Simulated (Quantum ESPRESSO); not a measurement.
# ZrS₂ and HfS₂ side by side

ZrS₂ and HfS₂ in single layers of one structure, both computed with PBE in Quantum ESPRESSO. They differ in one element alone, Zr and Hf, which stand in one column of the periodic table. Each panel has its zero at its own valence-band top.

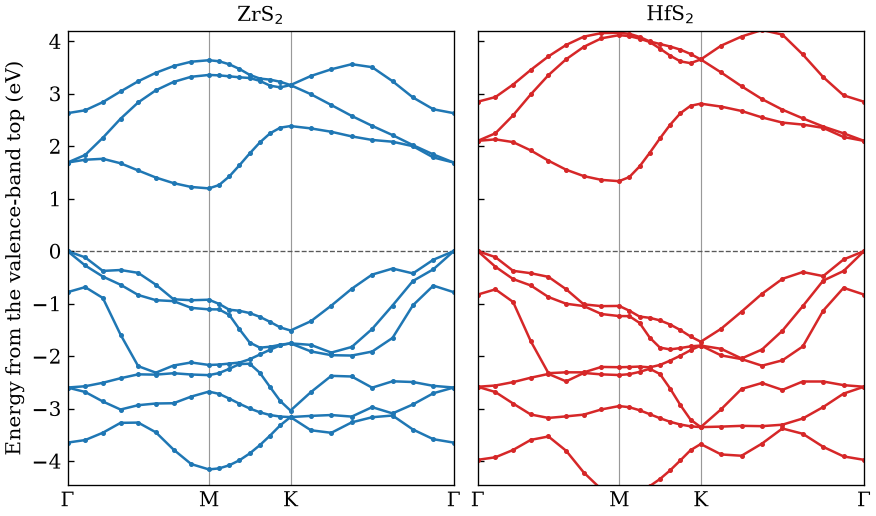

```
compound  a (Å)  gap on the path (eV)      kind  valence top  conduction bottom
    ZrS₂   3.69                  1.20  indirect            Γ                  M
    HfS₂   3.65                  1.33  indirect            Γ                  M
```

From ZrS₂ to HfS₂ the gap rises, from 1.20 to 1.33 eV. Both gaps are indirect on this path. Spin–orbit coupling is left out, which matters most for the heaviest of them.

Measured cost of this study's runs, whether or not they are used above (Quantum ESPRESSO's pw.x, PBE, 3 atoms), on shared hosts:

| run | formula | k-mesh | cutoff | hardware | wall time |
| --- | --- | --- | --- | --- | --- |
| SCF | ZrS2 | 9×9×1 | 58 Ry | 8 MPI ranks of Arm Neoverse V1 | 9.1 s |
| bands at fixed density | ZrS2 | – | 58 Ry | 8 MPI ranks of Arm Neoverse V1 | 5.8 s |
| SCF | HfS2 | 9×9×1 | 50 Ry | 8 MPI ranks of Intel Xeon Platinum 8488C (Sapphire Rapids) | 8.7 s |
| bands at fixed density | HfS2 | – | 50 Ry | 8 MPI ranks of Intel Xeon Platinum 8488C (Sapphire Rapids) | 5.4 s |

Each time is that of one step. Some steps read the files of earlier runs, which need not all be listed here.

[This study's Quantum ESPRESSO runs used version 7.5.]
